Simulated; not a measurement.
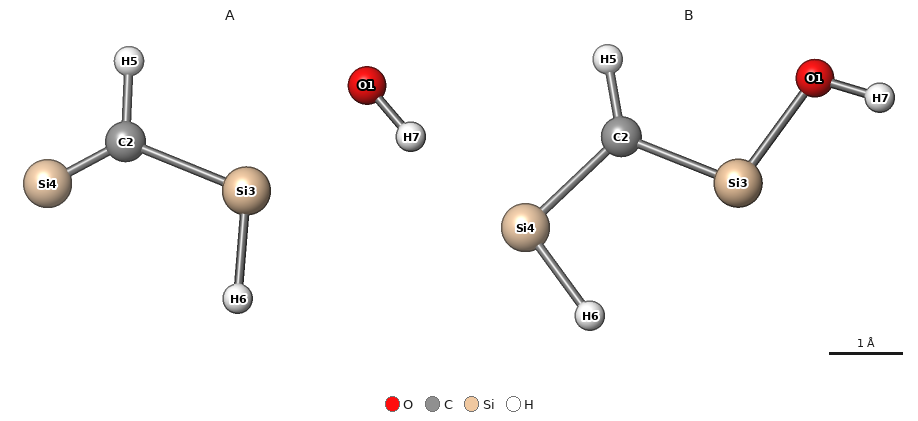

Two geometries of CH$_{3}$OSi$_{2}$ (charge −1), drawn at one scale. One is the start of a relaxation, the other its converged end. The picture is a ball-and-stick view, seen at a tilt.

All numbers below come from an electronic-structure code, RKS PBE-D4/def2-SVPD. Settings: force threshold 0.03 eV/Å; at most 250 steps.

Question: Which of the two is the end point?

Answer: Structure B is the relaxed one. The atom that moves furthest after the best rigid fit is H6 (1.52 Å). Largest moves by element: H 1.52 Å, Si 0.68 Å, C 0.52 Å, O 0.19 Å. Among the contacts that change: Si4–H6 3.207 → 1.572 Å, Si3–H6 1.504 → 2.732 Å, C2–Si4 1.225 → 1.814 Å, O1–Si3 2.200 → 1.783 Å. New bonds form, among them: O1–Si3 (2.20 → 1.78 Å), Si4–H6 (3.21 → 1.57 Å). Bonds break, among them: Si3–H6 (1.50 → 2.73 Å). Bond angles that change, for instance: Si3–C2–Si4 130.1° → 114.9°, Si3–C2–H5 111.8° → 123.9°, Si4–C2–H5 118.1° → 121.2°. The energy falls by 301.5 kcal/mol in 15 geometry steps. Largest force component: 55 eV/Å at the start, 0.019 eV/Å at the end.

Timing: the run behind this (7 atoms in its input) took 21 s (wall time) on 2 threads of Intel Xeon 6975P-C. The command was `dft run in.yaml --threads 2 --pin off --events-out ev --progress --plain --max-ram 4352MiB`. The host was shared with other jobs. The program was a development build.
